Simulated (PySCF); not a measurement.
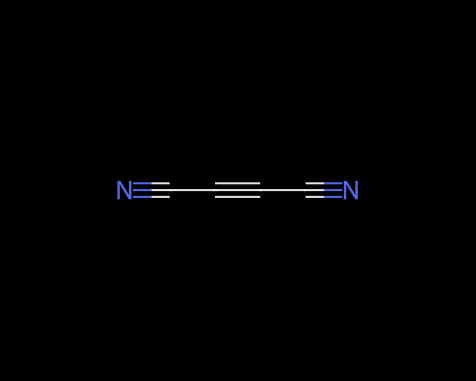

Structural formula above. The geometry was computed by an optimisation with PBE0-D3(BJ)/def2-SVP. No frequency run is at hand to confirm it as a minimum.

Describe the 3D structure.

The molecule is C4N2. Its SMILES string is `N#CC#CC#N`. It has no ring. Among its groups: nitrile, alkyne. The point group is D∞h. All atoms lie on one line. Coordination: 4 C linear.

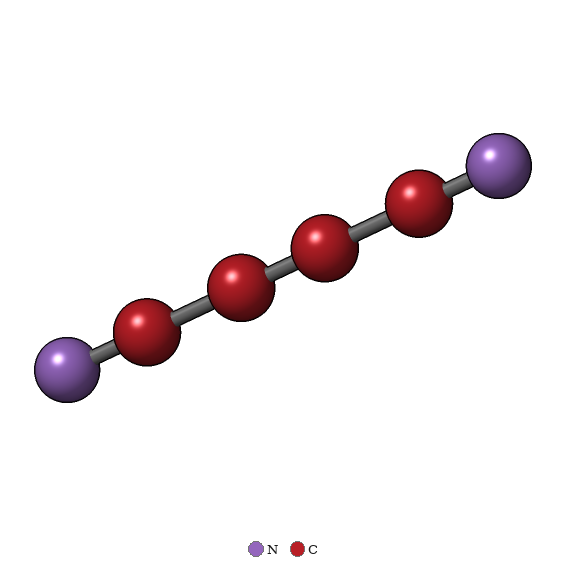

The PBE0-D3(BJ)/def2-SVP geometry optimisation behind this (6 atoms in its input) took 5.6 s of wall time on one thread (processor not recorded).
